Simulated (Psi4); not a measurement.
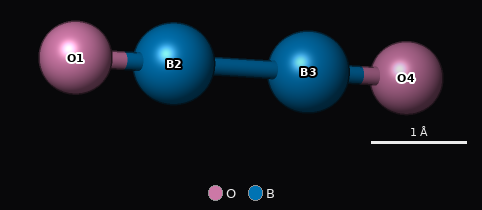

The input geometry (ball-and-stick view, seen at a tilt; atoms are numbered from 1 in the order of the input).

## Single-point calculation, with input and output: B2O2

- system: B2O2 (diboron dioxide), multiplicity 3
- method: HF/STO-3G, UHF (Psi4 1.11)

The run did not end well. The geometry is that of the parent species in another charge or spin state. The geometry comes from this level: PBE0-D4/def2-TZVP.

**Input file (calc.dat)**
```
memory 2200 mb

molecule mol {
  0 3
  O     -0.743090     0.459760     1.817650
  B     -0.302300     0.187070     0.739120
  B      0.302150    -0.186920    -0.739220
  O      0.743230    -0.459920    -1.817550
  symmetry c1
  no_reorient
  no_com
}

set basis STO-3G
set reference uhf
set puream true
set e_convergence 1e-09
set d_convergence 1e-06
set scf_type pk
set maxiter 150
set damping_percentage 30
set guess sap

E, wfn = energy("hf", return_wfn=True)
oeprop(wfn, "MAYER_INDICES", "MULLIKEN_CHARGES", "DIPOLE", title="HF")
```

Machine: 1 thread of Intel Xeon @ 2.50GHz (Skylake/Cascade Lake), 189 GiB of memory available, shared host.

Launched with:
```bash
psi4 -i calc.dat -o calc.out -n 1
```

**Output**
```
Psi4 1.11 release

   => Loading Basis Set <=

    Name: STO-3G
    Role: ORBITAL
    Keyword: BASIS

         ---------------------------------------------------------
                                   SCF
                              UHF Reference
                        1 Threads,   2098 MiB Core
         ---------------------------------------------------------

  ==> Geometry <==

    Molecular point group: c1
    Full point group: C1

    Geometry (in Angstrom), charge = 0, multiplicity = 3:

       Center              X                  Y                   Z               Mass
    ------------   -----------------  -----------------  -----------------  -----------------
         O           -0.743090000000     0.459760000000     1.817650000000    15.994914619570
         B           -0.302300000000     0.187070000000     0.739120000000    11.009305360000
         B            0.302150000000    -0.186920000000    -0.739220000000    11.009305360000
         O            0.743230000000    -0.459920000000    -1.817550000000    15.994914619570

  Running in c1 symmetry.

  Rotational constants: A = 22595487.02125  B =      0.11632  C =      0.11632 [cm^-1]
  Rotational constants: A = 677395659380.64905  B =   3487.12334  C =   3487.12332 [MHz]
  Nuclear repulsion =   66.762222931000380

  Charge       = 0
  Multiplicity = 3
  Electrons    = 26
  Nalpha       = 14
  Nbeta        = 12

  ==> Algorithm <==

  SCF Algorithm Type is PK.
  DIIS enabled.
  MOM disabled.
  Fractional occupation disabled.
  Guess Type is SAP.
  Energy threshold   = 1.00e-09
  Density threshold  = 1.00e-06
  Integral threshold = 1.00e-12

  ==> Primary Basis <==

  Basis Set: STO-3G
    Blend: STO-3G
    Number of shells: 12
    Number of basis functions: 20
    Number of Cartesian functions: 20
    Spherical Harmonics?: true
    Max angular momentum: 1

  ==> Integral Setup <==

  Using in-core PK algorithm.
   Calculation information:
      Number of atoms:                   4
      Number of AO shells:              12
      Number of primitives:             36
      Number of atomic orbitals:        20
      Number of basis functions:        20

      Integral cutoff                 1.00e-12
      Number of threads:                 1

  Performing in-core PK
  Using 44310 doubles for integral storage.
  We computed 2782 shell quartets total.
  Whereas there are 3081 unique shell quartets.

  ==> DiskJK: Disk-Based J/K Matrices <==

    J tasked:                  Yes
    K tasked:                  Yes
    wK tasked:                  No
    Memory [MiB]:             1573
    Schwarz Cutoff:          1E-12

  Minimum eigenvalue in the overlap matrix is 1.8308919466E-01.
  Reciprocal condition number of the overlap matrix is 9.6416402453E-02.
    Using symmetric orthogonalization.

  ==> Pre-Iterations <==

  ==> SAP guess <==

   => Molecular Quadrature <=

    Radial Scheme          =       TREUTLER
    Pruning Scheme         =           NONE
    Nuclear Scheme         =       TREUTLER

    Blocking Scheme        =         OCTREE
    BS radius alpha        =              1
    Pruning alpha          =              1
    Radial Points          =             75
    Spherical Points       =            302
    Total Points           =          83404
    Total Blocks           =            700
    Max Points             =            256
    Max Functions          =             19
    Weights Tolerance      =       1.00E-15

   -------------------------------------------------------
    Irrep   Nso     Nmo     Nalpha   Nbeta   Ndocc  Nsocc
   -------------------------------------------------------
     A         20      20      14      12      12       2
   -------------------------------------------------------
    Total      20      20      14      12      12       2
   -------------------------------------------------------

  ==> Iterations <==

                        Total Energy        Delta E     RMS |[F,P]|

   @UHF iter   1:  -196.19628524633893   -1.96196e+02   1.56278e-02 DIIS/ADIIS
   @UHF iter   2:  -196.24697640199815   -5.06912e-02   6.35900e-03 DIIS/ADIIS/DAMP=30%
   @UHF iter   3:  -196.33488102649110   -8.79046e-02   3.24547e-03 DIIS/ADIIS/DAMP=30%
   @UHF iter   4:  -196.27454998884247    6.03310e-02   2.52745e-03 DIIS/ADIIS/DAMP=30%
   @UHF iter   5:  -196.29981784098044   -2.52679e-02   2.03560e-03 DIIS/ADIIS/DAMP=30%
   @UHF iter   6:  -196.25948480491007    4.03330e-02   5.00776e-04 DIIS/ADIIS/DAMP=30%
   @UHF iter   7:  -196.27388950103114   -1.44047e-02   9.74041e-04 DIIS/ADIIS/DAMP=30%
   @UHF iter   8:  -196.26648925270283    7.40025e-03   3.92803e-04 DIIS/ADIIS/DAMP=30%
   @UHF iter   9:  -196.27226969778786   -5.78045e-03   7.68389e-05 DIIS/DAMP=30%
   @UHF iter  10:  -196.27281348530380   -5.43788e-04   1.08827e-04 DIIS/ADIIS/DAMP=30%
[... 130 lines of further cycles ...]
   @UHF iter 141:  -196.27295482885830    4.10205e-05   8.30488e-05 DIIS/DAMP=30%
   @UHF iter 142:  -196.27296944216056   -1.46133e-05   6.72947e-05 DIIS/DAMP=30%
   @UHF iter 143:  -196.27305979802068   -9.03559e-05   5.80266e-05 DIIS/DAMP=30%
   @UHF iter 144:  -196.27275331250689    3.06486e-04   1.17465e-04 DIIS/ADIIS/DAMP=30%
   @UHF iter 145:  -196.27313836123096   -3.85049e-04   6.70422e-05 DIIS/DAMP=30%
   @UHF iter 146:  -196.27293739136906    2.00970e-04   5.58205e-05 DIIS/DAMP=30%
   @UHF iter 147:  -196.27297728361020   -3.98922e-05   6.97874e-05 DIIS/DAMP=30%
   @UHF iter 148:  -196.27276109867444    2.16185e-04   1.62840e-04 DIIS/ADIIS/DAMP=30%
   @UHF iter 149:  -196.27305333945742   -2.92241e-04   6.15212e-05 DIIS/DAMP=30%
   @UHF iter 150:  -196.27297402748869    7.93120e-05   5.48261e-05 DIIS/DAMP=30%

PsiException: Could not converge SCF iterations in 150 iterations.

  Failed to converge.

psi4.driver.p4util.exceptions.SCFConvergenceError: Could not converge SCF iterations in 150 iterations.

Printing out the relevant lines from the Psithon --> Python processed input file:
    core.set_global_option("D_CONVERGENCE", 1e-06)
    core.set_global_option("SCF_TYPE", "pk")
    core.set_global_option("MAXITER", 150)
    core.set_global_option("DAMPING_PERCENTAGE", 30)
    core.set_global_option("GUESS", "sap")
--> E, wfn = energy("hf", return_wfn=True)
    oeprop(wfn, "MAYER_INDICES", "MULLIKEN_CHARGES", "DIPOLE", title="HF")

!-------------------------------------------------------!
!                                                       !
!  Could not converge SCF iterations in 150 iterations. !
!                                                       !
!-------------------------------------------------------!

    Psi4 run time: 0:00:03.76
```

**What the run reported**

| quantity | value |
| --- | --- |
| outcome | not converged |
| wall time | 6 s |
| peak memory | 0.18 GiB |

The run did not converge: “Could not converge SCF iterations in 150 iterations.” Its last values are not results.
